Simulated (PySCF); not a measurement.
Run report: C$_{4}$H$_{2}$F$_{4}$, excited-state calculation

System: C$_{4}$H$_{2}$F$_{4}$.
Method: TDDFT OLYP/6-311+G(2d,p), vertical, gas phase, core orbitals frozen in the response (PySCF 2.14.0).

The geometry comes from this level: GFN2-xTB. It belongs to a series of runs on one base structure; here: OLYP/6-311+G(2d,p); 6 states.

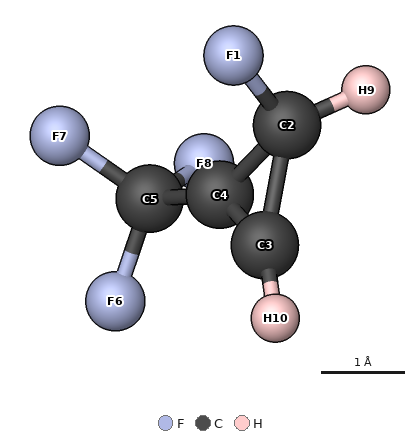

**Figure 1.** The structure as given in the input (ball-and-stick view, seen at a tilt; atoms are numbered from 1 in the order of the input). Bond lengths as drawn: C–C 1.31 to 1.49 Å, C–F 1.34 to 1.37 Å and C–H 1.06 to 1.08 Å.

**Input**
```
{"job": {"kind": "uv", "xc": "OLYP", "basis": "6-311+G(2d,p)", "nstates": 6, "ntriplets": 0, "tda": false}, "charge": 0, "multiplicity": 1}
F     -1.816649    -1.103468     1.030409
C     -1.294683    -0.600282    -0.128660
C     -1.080346     0.867679    -0.226237
C     -0.006418     0.137008    -0.058028
C      1.456478     0.049689     0.116534
F      2.040869     1.253579     0.031846
F      1.798981    -0.469580     1.300516
F      2.022075    -0.722156    -0.825972
H     -1.582145    -1.235273    -0.957053
H     -1.529279     1.827458    -0.305882
```

The first line tells a small driver script what to run in PySCF; the rest is the geometry in Å.

Machine: 1 CPU thread, shared host.

Run as:
```bash
OMP_NUM_THREADS=1 python <driver script> task.json out
```

**The program's output**
```
coarse grid: 9928 points
cycle   1  E = -552.7482538931  dE =  1.397e+00  |g| = 1.071e+00  |ddm| = 4.351e+00
cycle   2  E = -552.2088688332  dE =  5.394e-01  |g| = 2.163e+00  |ddm| = 3.702e+00
cycle   3  E = -552.9146167741  dE = -7.057e-01  |g| = 2.386e-01  |ddm| = 2.680e+00
cycle   4  E = -552.9242836396  dE = -9.667e-03  |g| = 1.330e-01  |ddm| = 4.876e-01
cycle   5  E = -552.9279289432  dE = -3.645e-03  |g| = 5.341e-02  |ddm| = 2.106e-01
cycle   6  E = -552.9285914123  dE = -6.625e-04  |g| = 1.261e-02  |ddm| = 7.597e-02
cycle   7  E = -552.9286194980  dE = -2.809e-05  |g| = 4.034e-03  |ddm| = 2.027e-02
cycle   8  E = -552.9286221178  dE = -2.620e-06  |g| = 8.516e-04  |ddm| = 5.948e-03
final grid: 101992 points
cycle   9  E = -552.9481327784  dE = -1.637e-04  |g| = 2.419e-02  |ddm| = 2.319e-01
cycle  10  E = -552.9479874000  dE =  1.454e-04  |g| = 3.941e-02  |ddm| = 6.319e-02
cycle  11  E = -552.9482021638  dE = -2.148e-04  |g| = 5.335e-03  |ddm| = 3.743e-02
cycle  12  E = -552.9482077207  dE = -5.557e-06  |g| = 1.334e-03  |ddm| = 7.643e-03
cycle  13  E = -552.9482079640  dE = -2.434e-07  |g| = 7.637e-04  |ddm| = 2.355e-03
cycle  14  E = -552.9482081030  dE = -1.390e-07  |g| = 1.914e-04  |ddm| = 1.128e-03
cycle  15  E = -552.9482081102  dE = -7.127e-09  |g| = 3.755e-05  |ddm| = 2.499e-04
cycle  16  E = -552.9482081104  dE = -2.128e-10  |g| = 9.480e-06  |ddm| = 5.734e-05
```

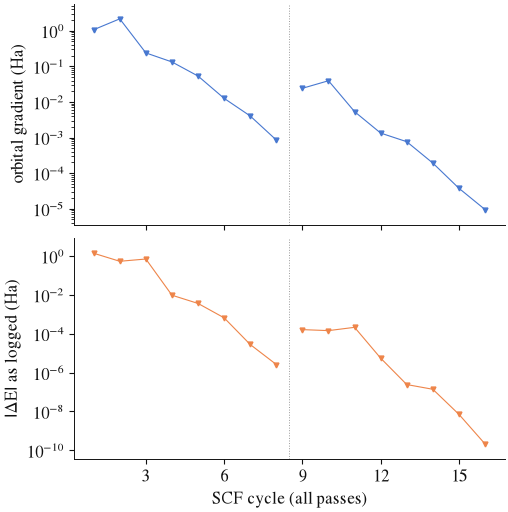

**Figure 2.** Convergence of the self-consistent field: orbital gradient and size of the energy change against the SCF cycle. The dotted line marks the change from a coarse to the final integration grid. The first 8 cycles use a coarse grid, the final grid takes over at cycle 9, and the field converges after 16 cycles in all.

```
converged SCF energy = -552.9482081104

Static polarisability (au): isotropic 49.539, principal 40.587 49.974 58.056

Singlet excitations
state   eV       nm        f      main configurations
  1   5.3113    233.4   0.00096   H->L 1.00
  2   6.1904    200.3   0.00909   H-2->L 0.69, H-1->L 0.30
  3   6.8808    180.2   0.03168   H->L+1 0.86
  4   6.9295    178.9   0.05645   H-1->L 0.45, H-2->L 0.22, H->L+1 0.14
  5   7.2472    171.1   0.07325   H->L+2 0.85, H-1->L 0.09
  6   7.3718    168.2   0.01824   H-1->L+1 0.99
```

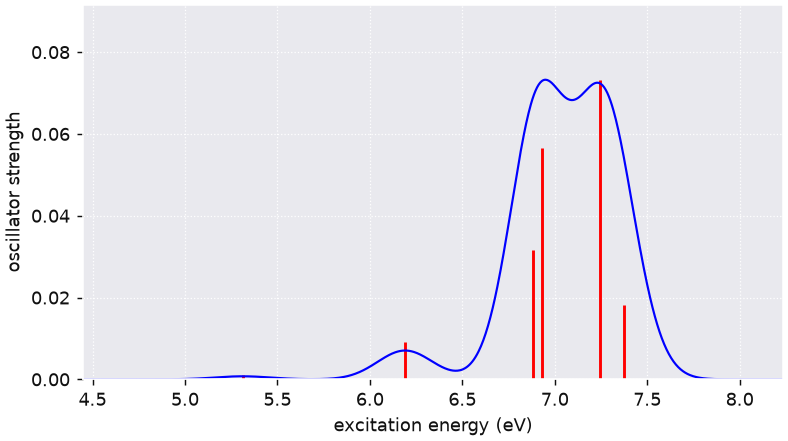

**Figure 3.** Computed excitations as sticks (degenerate states added up, dark ones marked on the axis), with a Gaussian envelope of 0.35 eV full width at half maximum, scaled to the tallest. Of the 6 states the lowest lies at 5.31 eV (f = 0.001); the strongest line is at 7.25 eV, or 171 nm (f = 0.073).

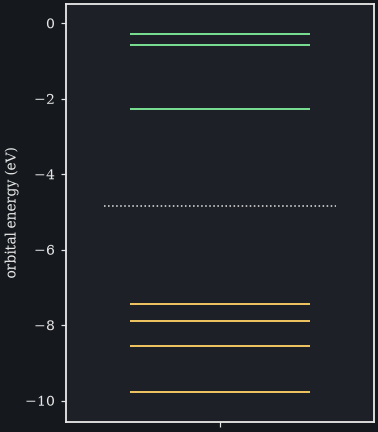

**Figure 4.** Orbital energies near the frontier; the dotted line parts filled from empty levels, and levels within 0.02 eV of each other stand side by side. Highest filled −7.43 eV, lowest empty −2.27 eV, 5.16 eV apart.

**Results in brief**

| quantity | value |
| --- | --- |
| outcome | converged |
| total energy | −552.948208 hartree |
| HOMO | −7.43 eV |
| LUMO | −2.27 eV |
| dipole moment | 2.41 D |
| mean polarisability | 49.54 a.u. |
| lowest excitation | 5.31 eV |
| wall time | 50 s |
| peak memory | 0.69 GiB |

**Remarks**

Settings chosen away from the usual ones: OLYP/6-311+G(2d,p); 6 states.

Hardware: one thread of Intel Xeon Platinum 8488C. The machine was shared with other jobs.
